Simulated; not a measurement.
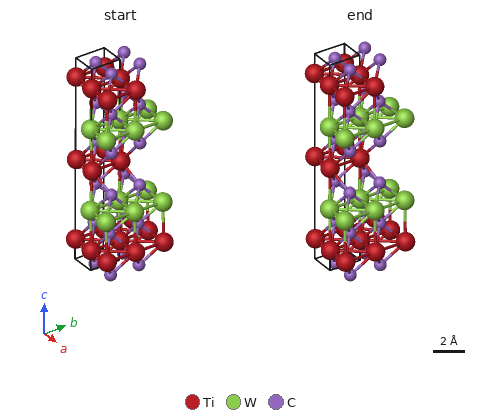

The structure of a crystal of Ti$_{3}$W$_{2}$C$_{5}$ (a generated structure, set up in P1) (coarse preliminary run) before (left) and after (right) a relaxation, at one scale.

The picture is a ball-and-stick view of the cell of the calculation, repeated 2 × 2 × 1 with one cell outlined, seen slightly off an axis.

Method: DFT PBE, scalar-relativistic, plane waves, PAW. Set-up: plane-wave cutoff 420 eV; k-point mesh 12 × 12 × 2; occupations gaussian; smearing width 0.2 eV; no spin polarisation; cell and atoms relaxed; force threshold 0.025 eV/Å; at most 60 steps.

Q: Describe what moved and what it gained.

A: The run was cut off at its time limit before the relaxation converged, so the last structure is only a point on the way. A W atom moves most relative to the cell: 0.12 Å along +a. By element the largest moves are W 0.12 Å, Ti 0.09 Å, C 0.09 Å. The drawn cell changes as follows: a 3.014 → 2.980 Å (−1.1 %), b 2.885 → 2.988 Å (+3.6 %), c 13.646 → 13.916 Å (+2.0 %), α 89.0° → 89.3°, β 89.3° → 89.7°, γ 120.2° → 119.9°; the volume changes by +4.7 %. Among the contacts that change: C–W 2.374 → 2.209 Å, C–W 2.019 → 2.172 Å, C–W 2.057 → 2.185 Å, Ti–Ti 2.885 → 2.988 Å. Among the angles between lasting bonds that change: Ti–C–W 123.0° → 130.4°, Ti–C–W 125.7° → 131.0°, W–C–W 91.5° → 86.2°. The space group stays P1 (No. 1). After 2 geometry steps the energy has fallen by 87.3 meV per atom. The largest force component goes from 3 to 0.57 eV/Å. The pressure goes from 15.84 to −1.79 GPa.

Run time: the PBE cell relaxation behind this (10 atoms in its input) was stopped at its time limit after 9.4 min of wall time on one thread of Intel Xeon at 2.5 GHz (Skylake/Cascade Lake), with a peak memory of 0.83 GiB. Command: `dft run input.yaml --threads 1 --pin off --max-ram 2560MiB --backend cpu --events-out ev --progress --plain --runs-dir out`. The host was shared, so the time is rough. The program was a development build.
